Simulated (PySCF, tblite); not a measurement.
# C2H3P: metal-cation adducts, NMR shifts, part 3 of 4

tblite 0.8.0 and PySCF 2.14.0. Atoms count from 0. Earlier steps stand in the parts before.

### Step 15. Harmonic vibrations (C₂H₃GaP+): PBE0-D3(BJ)/def2-SVP

The job: settings as JSON, then the geometry in Å.

```
{"job": {"xc": "PBE0", "basis": "def2-SVP", "d3": "d3bj", "grid": 2, "kind": "hessian"}, "charge": 1, "multiplicity": 1}
C      1.708735     0.004810     0.624150
C      0.531508     0.022647     0.286881
P     -0.979767    -0.255649    -0.572112
H      2.708115     0.076596     1.031631
H     -1.448196     1.066708    -0.785301
H     -1.837838    -0.694657     0.469235
Ga     1.336117    -1.563982    -1.701816
```

Log:

```text
coarse grid: 31608 points
cycle   1  E = -2342.9866025801  dE = -5.398e-02  |g| = 4.198e-01  |ddm| = 2.681e+00
cycle   2  E = -2342.9813576743  dE =  5.245e-03  |g| = 4.977e-01  |ddm| = 1.070e+00
cycle   3  E = -2343.0221334570  dE = -4.078e-02  |g| = 3.302e-02  |ddm| = 4.039e-01
cycle   4  E = -2343.0222740251  dE = -1.406e-04  |g| = 2.965e-02  |ddm| = 7.974e-02
cycle   5  E = -2343.0225215912  dE = -2.476e-04  |g| = 1.059e-02  |ddm| = 3.865e-02
cycle   6  E = -2343.0225492057  dE = -2.761e-05  |g| = 3.245e-03  |ddm| = 1.259e-02
cycle   7  E = -2343.0225520206  dE = -2.815e-06  |g| = 4.744e-04  |ddm| = 3.225e-03
final grid: 63752 points
cycle   8  E = -2343.0225311888  dE = -1.444e-08  |g| = 4.874e-04  |ddm| = 1.118e-03
cycle   9  E = -2343.0225311555  dE =  3.327e-08  |g| = 6.373e-04  |ddm| = 7.453e-04
cycle  10  E = -2343.0225312191  dE = -6.359e-08  |g| = 1.766e-04  |ddm| = 5.249e-04
cycle  11  E = -2343.0225312274  dE = -8.226e-09  |g| = 1.716e-05  |ddm| = 1.591e-04
cycle  12  E = -2343.0225312274  dE = -7.321e-11  |g| = 1.709e-06  |ddm| = 2.174e-05
converged SCF energy = -2343.0225312274

mode    cm-1
  1      92.5
  2     154.7
  3     238.7
  4     266.7
  5     310.1
  6     668.1
  7     738.2
  8     759.7
  9     775.2
 10     838.8
 11    1069.7
 12    2115.9
 13    2458.8
 14    2484.9
 15    3421.7
ZPE 98.056  H(298)-E 116.519  G(298)-E 17.309 kJ/mol  S 332.75 J/(mol K)
```

It took 73 s on 1 thread of Arm Neoverse V1, shared host; peak memory 1.4 GiB.

Zero-point energy 98.06 kJ/mol (xTB gave 93.00).

### Step 16. Single point (C2H3GaP+): wB97X-D3(BJ)/def2-TZVP

Geometry: PBE0-D3(BJ)/def2-SVP.

Settings changed since step 15:

```diff
@@ -1,2 +1,2 @@
-{"job": {"xc": "PBE0", "basis": "def2-SVP", "d3": "d3bj", "grid": 2, "kind": "hessian"}, "charge": 1, "multiplicity": 1}
+{"job": {"kind": "sp", "xc": "wB97X", "basis": "def2-TZVP", "d3": "d3bj", "grid": 2}, "charge": 1, "multiplicity": 1}
 C      1.708735     0.004810     0.624150
```

Log:

```text
coarse grid: 31608 points
cycle   1  E = -2343.9056137402  dE = -1.998e-02  |g| = 6.347e-01  |ddm| = 2.204e+00
cycle   2  E = -2343.9271379480  dE = -2.152e-02  |g| = 6.694e-01  |ddm| = 9.222e-01
cycle   3  E = -2343.9607089359  dE = -3.357e-02  |g| = 3.799e-02  |ddm| = 3.380e-01
cycle   4  E = -2343.9612163292  dE = -5.074e-04  |g| = 1.867e-02  |ddm| = 1.226e-01
cycle   5  E = -2343.9613016171  dE = -8.529e-05  |g| = 8.764e-03  |ddm| = 3.099e-02
cycle   6  E = -2343.9613216715  dE = -2.005e-05  |g| = 3.664e-03  |ddm| = 1.127e-02
cycle   7  E = -2343.9613255105  dE = -3.839e-06  |g| = 7.247e-04  |ddm| = 4.112e-03
final grid: 63752 points
cycle   8  E = -2343.9613023041  dE = -2.678e-07  |g| = 5.331e-04  |ddm| = 2.924e-03
cycle   9  E = -2343.9613023472  dE = -4.313e-08  |g| = 5.522e-04  |ddm| = 9.723e-04
cycle  10  E = -2343.9613024189  dE = -7.161e-08  |g| = 1.121e-04  |ddm| = 3.578e-04
cycle  11  E = -2343.9613024264  dE = -7.582e-09  |g| = 5.625e-05  |ddm| = 1.929e-04
converged SCF energy = -2343.9613024264
```

It took 6.3 s on 1 thread of Arm Neoverse V1, shared host; peak memory 0.66 GiB.

### Step 17. Single point (Ga+): wB97X-D3(BJ)/def2-TZVP

Geometry: atom.

The job: settings as JSON, then the geometry in Å.

```
{"job": {"kind": "sp", "xc": "wB97X", "basis": "def2-TZVP", "d3": "d3bj", "grid": 2}, "charge": 1, "multiplicity": 1}
Ga     0.000000     0.000000     0.000000
```

Log:

```text
coarse grid: 7416 points
cycle   1  E = -1924.5012620522  dE = -3.627e-01  |g| = 5.908e-01  |ddm| = 5.906e-01
cycle   2  E = -1924.5050399864  dE = -3.778e-03  |g| = 6.676e-01  |ddm| = 7.542e-01
cycle   3  E = -1924.5351962299  dE = -3.016e-02  |g| = 2.541e-02  |ddm| = 2.317e-01
cycle   4  E = -1924.5353574479  dE = -1.612e-04  |g| = 5.337e-03  |ddm| = 7.023e-02
cycle   5  E = -1924.5353635992  dE = -6.151e-06  |g| = 2.123e-04  |ddm| = 1.671e-02
final grid: 13296 points
cycle   6  E = -1924.5353591423  dE = -1.836e-08  |g| = 7.789e-05  |ddm| = 7.063e-04
cycle   7  E = -1924.5353591434  dE = -1.041e-09  |g| = 8.422e-05  |ddm| = 1.702e-04
converged SCF energy = -1924.5353591434
```

Run time: 0.27 s. Hardware: 1 thread of Arm Neoverse V1, shared host.

### Step 18. Optimising the geometry with GFN2-xTB

This step treats C₂H₃LiP+, `C#CP.[Li+]`.

The job: settings as JSON, then the geometry in Å.

```
{"job": {"kind": "relax", "xc": "GFN2-xTB", "basis": "xTB"}, "charge": 1, "multiplicity": 1}
C      1.608700    -0.227000     0.320900
C      0.397800    -0.160600     0.034000
P     -1.265200    -0.236700    -0.469000
H      2.634800    -0.239600     0.556200
H     -1.485100     1.177200    -0.572800
H     -1.881800    -0.304600     0.818800
Li     2.022500    -1.387400    -1.386400
```

Log:

```text
step      E/eV     max force
  0    -220.59243    3.547
  1    -220.43408    8.625
  2    -220.69182    0.503
  3    -220.70315    0.449
  4    -220.72575    0.483
  5    -220.73824    0.592
  6    -220.76076    0.525
  7    -220.77386    0.372
  8    -220.78765    0.289
  9    -220.79290    0.294
 10    -220.80022    0.271
 11    -220.80521    0.275
 12    -220.81048    0.291
 13    -220.81436    0.231
 14    -220.81627    0.124
 15    -220.81728    0.119
 16    -220.81850    0.129
 17    -220.82073    0.161
 18    -220.82345    0.195
 19    -220.82571    0.129
 20    -220.82711    0.114
 21    -220.82837    0.130
 22    -220.83045    0.190
 23    -220.83360    0.263
 24    -220.83689    0.275
 25    -220.83959    0.185
 26    -220.84179    0.177
 27    -220.84443    0.252
 28    -220.85341    0.647
 29    -220.87217    1.234
 30    -220.88612    1.568
 31    -220.90966    1.535
 32    -220.95988    0.855
 33    -220.96052    0.360
 34    -220.96197    0.778
 35    -220.98089    0.463
 36    -220.98578    0.234
 37    -220.98978    0.174
 38    -220.99474    0.141
 39    -220.99783    0.098
 40    -220.99874    0.209
 41    -220.99968    0.096
 42    -221.00094    0.120
 43    -221.00252    0.098
 44    -221.00335    0.071
 45    -221.00434    0.141
 46    -221.00679    0.285
 47    -221.00965    0.546
 48    -221.00956    0.523
 49    -221.01137    0.402
 50    -221.01257    0.662
 51    -221.01352    0.581
 52    -221.01647    0.478
 53    -221.01984    0.238
 54    -221.02583    0.176
 55    -221.02863    0.128
 56    -221.03109    0.175
 57    -221.03309    0.310
 58    -221.03424    0.225
 59    -221.03577    0.092
 60    -221.03608    0.048
 61    -221.03642    0.062
 62    -221.03675    0.087
 63    -221.03744    0.114
 64    -221.03834    0.116
 65    -221.03934    0.125
 66    -221.04006    0.092
 67    -221.04039    0.036
 68    -221.04047    0.016
 69    -221.04048    0.011
 70    -221.04049    0.013
 71    -221.04051    0.019
 72    -221.04053    0.023
 73    -221.04056    0.021
 74    -221.04059    0.019
 75    -221.04060    0.020
 76    -221.04060    0.017
 77    -221.04061    0.013
 78    -221.04063    0.011
 79    -221.04065    0.010
```

Relaxation path: (not every step is listed) (the energy doesn't fall at every step)

| step | energy from step 0 (eV) | largest force (eV/Å) |
| --- | --- | --- |
| 0 | 0.0000 | 3.5472 |
| 1 | 0.1584 | 8.6251 |
| 2 | -0.0994 | 0.5028 |
| 3 | -0.1107 | 0.4491 |
| 4 | -0.1333 | 0.4831 |
| 5 | -0.1458 | 0.5916 |
| 6 | -0.1683 | 0.5248 |
| 7 | -0.1814 | 0.3716 |
| 8 | -0.1952 | 0.2894 |
| 14 | -0.2238 | 0.1243 |
| 20 | -0.2347 | 0.1144 |
| 26 | -0.2494 | 0.1768 |
| 32 | -0.3674 | 0.8554 |
| 38 | -0.4023 | 0.1415 |
| 44 | -0.4109 | 0.0715 |
| 50 | -0.4201 | 0.6623 |
| 56 | -0.4387 | 0.1751 |
| 62 | -0.4443 | 0.0866 |
| 68 | -0.4480 | 0.0157 |
| 74 | -0.4482 | 0.0192 |
| 75 | -0.4482 | 0.0197 |
| 76 | -0.4482 | 0.0165 |
| 77 | -0.4482 | 0.0127 |
| 78 | -0.4482 | 0.0111 |
| 79 | -0.4482 | 0.0100 |

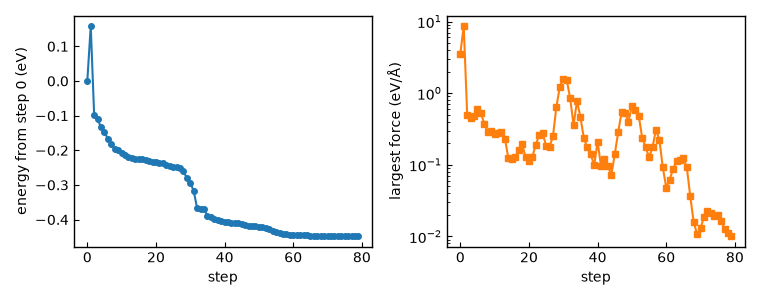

Energy and force, step by step.

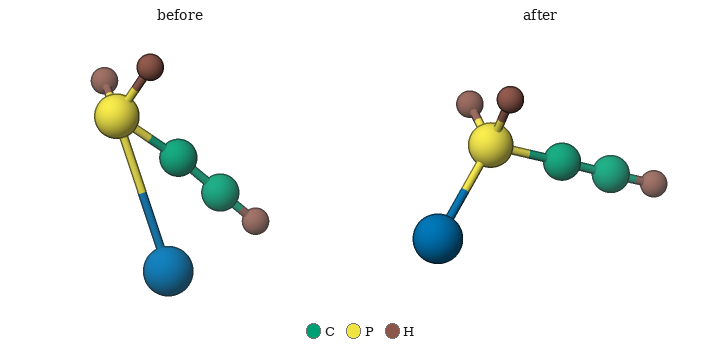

The geometry before (left) and after (right).

Close pairs (by a distance rule), those that changed most:

| bond | before (Å) | after (Å) | change (Å) |
| --- | --- | --- | --- |
| C0–Li6 | 2.105 | 4.447 | +2.342 |
| P2–Li6 | 3.602 | 2.438 | -1.164 |
| C1–Li6 | 2.482 | 3.479 | +0.996 |
| P2–H4 | 1.435 | 1.390 | -0.045 |
| C0–C1 | 1.246 | 1.203 | -0.043 |
| P2–H5 | 1.429 | 1.389 | -0.040 |
| C1–P2 | 1.739 | 1.754 | +0.015 |
| C0–H3 | 1.053 | 1.054 | +0.001 |

The next job starts from the end point, and lists it.

### Step 19. Infrared spectrum with GFN2-xTB

The job: settings as JSON, then the geometry in Å.

```
{"job": {"kind": "ir", "xc": "GFN2-xTB", "basis": "xTB"}, "charge": 1, "multiplicity": 1}
C      1.802926     0.262492     0.936298
C      0.812246    -0.000174     0.306604
P     -0.614649    -0.402729    -0.630065
H      2.657493     0.505872     1.502760
H     -1.111938     0.886665    -0.777579
H     -1.451310    -0.723335     0.431653
Li    -0.063215    -1.907362    -2.467900
```

Log:

```text
mode    cm-1     km/mol
  1      66.3     59.12
  2     214.2     47.21
  3     249.7      0.70
  4     251.8     13.94
  5     349.5    100.46
  6     668.9     24.39
  7     676.8     16.72
  8     701.9      5.90
  9     817.5     19.01
 10     848.5     29.49
 11    1095.2     14.80
 12    2195.0     37.82
 13    2307.9     16.26
 14    2325.2     59.25
 15    3343.8     54.81
ZPE 96.373  H(298)-E 114.685  G(298)-E 21.444 kJ/mol  S 312.73 J/(mol K)
```

The strongest bands and the atoms that carry them (share of the mass-weighted mode):

| cm⁻¹ | km/mol | atoms |
| --- | --- | --- |
| 66 | 59.1 | Li6 62 %, P2 17 %, C0 15 % |
| 214 | 47.2 | H5 37 %, H4 37 % |
| 350 | 100.5 | Li6 81 %, P2 15 % |
| 669 | 24.4 | H3 81 %, C0 14 % |
| 848 | 29.5 | H4 42 %, H5 39 % |
| 2195 | 37.8 | C1 56 %, C0 34 % |
| 2325 | 59.2 | H5 60 %, H4 37 % |
| 3344 | 54.8 | H3 86 %, C0 13 % |

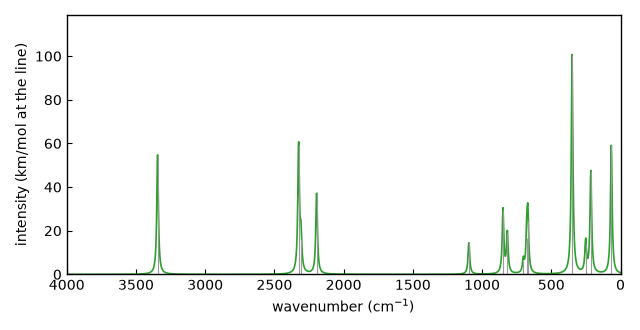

The infrared spectrum from these modes, unscaled. Lines are broadened to a width of 14 cm⁻¹ (Lorentzian).

### Step 20. Optimising the geometry at PBE0-D3(BJ)/def2-SVP

This step treats C2H3LiP+, `C#CP.[Li+]`.

Settings changed since step 19:

```diff
@@ -1,2 +1,2 @@
-{"job": {"kind": "ir", "xc": "GFN2-xTB", "basis": "xTB"}, "charge": 1, "multiplicity": 1}
+{"job": {"xc": "PBE0", "basis": "def2-SVP", "d3": "d3bj", "grid": 1, "kind": "geom"}, "charge": 1, "multiplicity": 1}
 C      1.802926     0.262492     0.936298
```

Log:

```text
step   0  E = -426.19102896  max force = 0.016598
step   1  E = -426.19489501  max force = 0.003642
step   2  E = -426.19507388  max force = 0.000675
step   3  E = -426.19509170  max force = 0.000344
step   4  E = -426.19509587  max force = 0.000175
optimisation converged
```

Wall time 6.2 s (1 thread of Arm Neoverse V1, shared host).

Along the way:

| step | energy from step 0 (eV) | largest force component (eV/Å) |
| --- | --- | --- |
| 0 | 0.0000 | 0.8535 |
| 1 | -0.1052 | 0.1873 |
| 2 | -0.1101 | 0.0347 |
| 3 | -0.1106 | 0.0177 |
| 4 | -0.1107 | 0.0090 |

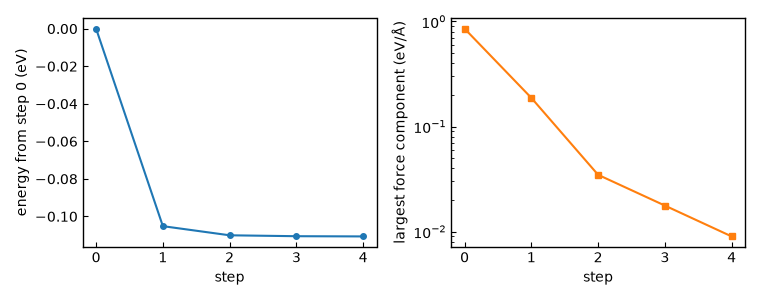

Energy and force, step by step.

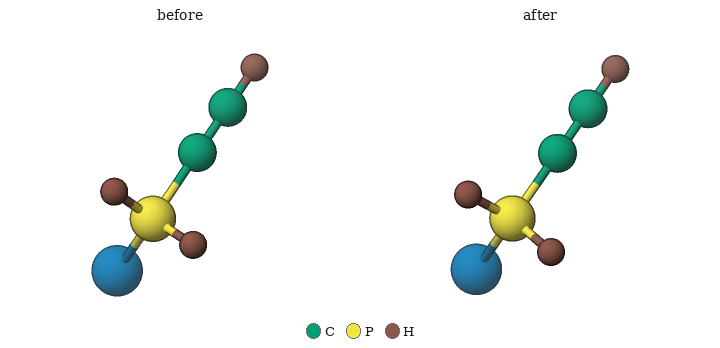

Before and after, at one scale.

Distances of close pairs at the start and the end, largest changes first:

| bond | before (Å) | after (Å) | change (Å) |
| --- | --- | --- | --- |
| P2–Li6 | 2.438 | 2.492 | +0.054 |
| P2–H5 | 1.389 | 1.419 | +0.030 |
| P2–H4 | 1.390 | 1.419 | +0.029 |
| C0–H3 | 1.054 | 1.078 | +0.025 |
| C0–C1 | 1.203 | 1.213 | +0.010 |
| C1–P2 | 1.754 | 1.748 | -0.006 |

The final coordinates are the input of the step that follows.

| at the end point | value |
| --- | --- |
| point group (found at 0.08 Å tolerance) | Cs |
| rotational constants (GHz, main isotopes) | 15.267, 4.011, 3.274 |

### Step 21. Harmonic vibrations (C2H3LiP+): PBE0-D3(BJ)/def2-SVP

The job: settings as JSON, then the geometry in Å.

```
{"job": {"xc": "PBE0", "basis": "def2-SVP", "d3": "d3bj", "grid": 2, "kind": "hessian"}, "charge": 1, "multiplicity": 1}
C      1.842403     0.231652     0.945536
C      0.805654     0.020782     0.351804
P     -0.628226    -0.345826    -0.577950
H      2.753201     0.433069     1.486846
H     -1.175893     0.932803    -0.858354
H     -1.554112    -0.782587     0.404775
Li    -0.009061    -1.867906    -2.451326
```

Log:

```text
coarse grid: 6736 points
cycle   1  E = -426.1230406862  dE =  4.431e-01  |g| = 2.748e-01  |ddm| = 2.696e+00
cycle   2  E = -426.1218900721  dE =  1.151e-03  |g| = 2.772e-01  |ddm| = 6.420e-01
cycle   3  E = -426.1445198513  dE = -2.263e-02  |g| = 7.847e-02  |ddm| = 3.387e-01
cycle   4  E = -426.1456702394  dE = -1.150e-03  |g| = 4.576e-02  |ddm| = 9.266e-02
cycle   5  E = -426.1462051697  dE = -5.349e-04  |g| = 2.608e-03  |ddm| = 3.618e-02
cycle   6  E = -426.1462073716  dE = -2.202e-06  |g| = 4.806e-04  |ddm| = 5.689e-03
final grid: 61312 points
cycle   7  E = -426.1950908352  dE = -2.416e-05  |g| = 4.490e-03  |ddm| = 2.732e-02
cycle   8  E = -426.1950886678  dE =  2.167e-06  |g| = 5.266e-03  |ddm| = 1.129e-02
cycle   9  E = -426.1950964876  dE = -7.820e-06  |g| = 1.821e-03  |ddm| = 6.360e-03
cycle  10  E = -426.1950973365  dE = -8.489e-07  |g| = 1.660e-04  |ddm| = 1.469e-03
cycle  11  E = -426.1950973438  dE = -7.308e-09  |g| = 4.846e-05  |ddm| = 2.522e-04
cycle  12  E = -426.1950973447  dE = -8.187e-10  |g| = 6.616e-06  |ddm| = 6.666e-05
cycle  13  E = -426.1950973447  dE = -1.444e-11  |g| = 6.142e-07  |ddm| = 1.261e-05
converged SCF energy = -426.1950973447

mode    cm-1
  1      90.4
  2     255.3
  3     307.7
  4     309.1
  5     368.7
  6     704.2
  7     746.5
  8     787.5
  9     835.7
 10     863.5
 11    1070.9
 12    2192.0
 13    2462.1
 14    2475.0
 15    3456.6
ZPE 101.234  H(298)-E 118.607  G(298)-E 27.161 kJ/mol  S 306.71 J/(mol K)
```

It took 31 s on 1 thread of Arm Neoverse V1, shared host; peak memory 1.1 GiB.

Zero-point energy 101.23 kJ/mol (xTB gave 96.37).

### Step 22. Single point (C₂H₃LiP+): wB97X-D3(BJ)/def2-TZVP

Geometry: PBE0-D3(BJ)/def2-SVP.

Settings changed since step 21:

```diff
@@ -1,2 +1,2 @@
-{"job": {"xc": "PBE0", "basis": "def2-SVP", "d3": "d3bj", "grid": 2, "kind": "hessian"}, "charge": 1, "multiplicity": 1}
+{"job": {"kind": "sp", "xc": "wB97X", "basis": "def2-TZVP", "d3": "d3bj", "grid": 2}, "charge": 1, "multiplicity": 1}
 C      1.842403     0.231652     0.945536
```

Log:

```text
coarse grid: 6736 points
cycle   1  E = -426.6791562923  dE =  4.707e-01  |g| = 3.057e-01  |ddm| = 2.170e+00
cycle   2  E = -426.7048145948  dE = -2.566e-02  |g| = 1.875e-01  |ddm| = 5.632e-01
cycle   3  E = -426.7127434625  dE = -7.929e-03  |g| = 6.585e-02  |ddm| = 2.353e-01
cycle   4  E = -426.7137712772  dE = -1.028e-03  |g| = 3.368e-02  |ddm| = 9.831e-02
cycle   5  E = -426.7140627184  dE = -2.914e-04  |g| = 4.557e-03  |ddm| = 4.539e-02
cycle   6  E = -426.7140750143  dE = -1.230e-05  |g| = 1.110e-03  |ddm| = 1.454e-02
cycle   7  E = -426.7140758183  dE = -8.040e-07  |g| = 3.780e-04  |ddm| = 2.904e-03
final grid: 61312 points
cycle   8  E = -426.7119177769  dE = -2.806e-05  |g| = 2.207e-03  |ddm| = 5.637e-02
cycle   9  E = -426.7119187788  dE = -1.002e-06  |g| = 1.390e-03  |ddm| = 5.087e-03
cycle  10  E = -426.7119191418  dE = -3.629e-07  |g| = 5.240e-04  |ddm| = 1.487e-03
cycle  11  E = -426.7119192066  dE = -6.482e-08  |g| = 2.331e-04  |ddm| = 5.240e-04
cycle  12  E = -426.7119192216  dE = -1.504e-08  |g| = 3.370e-05  |ddm| = 2.750e-04
cycle  13  E = -426.7119192225  dE = -8.641e-10  |g| = 1.161e-05  |ddm| = 1.254e-04
converged SCF energy = -426.7119192225
```

Wall time 2.9 s (1 thread of Arm Neoverse V1, shared host); peak memory 0.54 GiB.

(Part 3 of 4 ends here.)
